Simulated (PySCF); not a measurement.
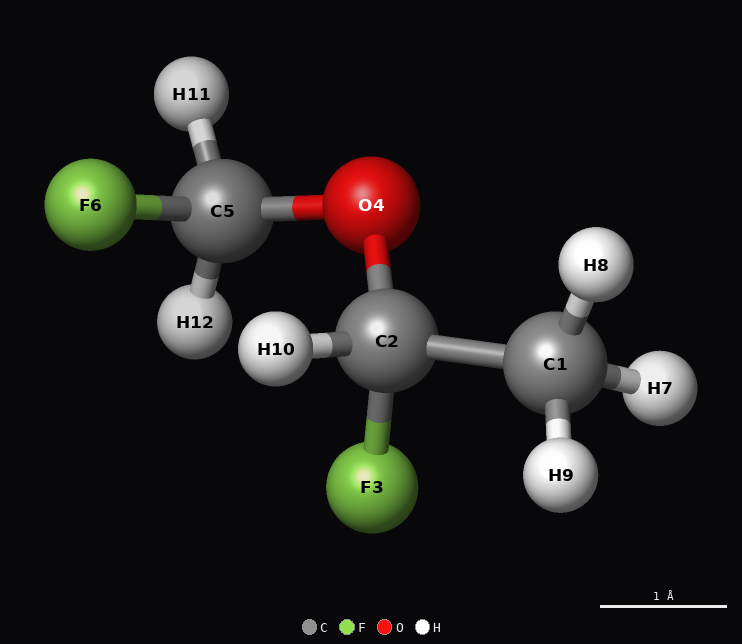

The view is orthographic, and the bar gives the scale. Geometry: a frame of a GFN2-xTB molecular-dynamics simulation, not a minimum.

Reconstruct the coordinates (Å) as seen: x to the right, y up, z towards the viewer, origin at the mean of the atomic positions.

```xyz
12
C3H6F2O
C    1.46  -0.44   0.97
C    0.11  -0.26   0.32
F   -0.01  -1.43  -0.35
O   -0.01   0.83  -0.54
C   -1.21   0.78  -1.19
F   -2.26   0.83  -0.28
H    2.29  -0.64   0.29
H    1.78   0.35   1.64
H    1.50  -1.33   1.57
H   -0.78  -0.32   0.94
H   -1.45   1.72  -1.66
H   -1.42  -0.10  -1.71
```

The PBE0/pcSseg-1 NMR shielding run behind this (12 atoms in its input) took 24 s of wall time on one thread (processor not recorded).
